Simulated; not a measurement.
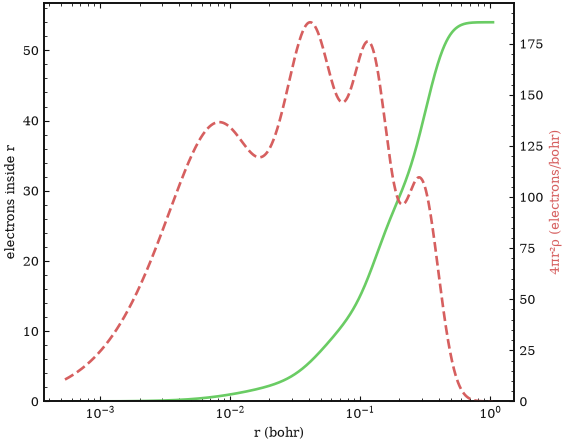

The plutonium ion Pu⁴⁰⁺; electrons: [Kr] 4d10 4f8 (high spin). Theory: scalar-relativistic Kohn-Sham, r2SCAN, spin-polarised, spherical densities, finite nucleus (computed with the in-house radial solver).

The plot shows the number of electrons inside radius r (solid) and the radial density 4πr²ρ (dashed).

What does the plot show?

The count levels off at 54 electrons. Half of them lie within 0.179 bohr, 90 % within 0.403 bohr and 99 % within 0.576 bohr. The radial density has minima at 0.0168, 0.0732 and 0.210 bohr, where the count stands at 1.8, 10.9 and 30.2; these part the shells that the density resolves.

Cost: the run behind this took 0.19 s of wall time on one thread (processor not recorded).
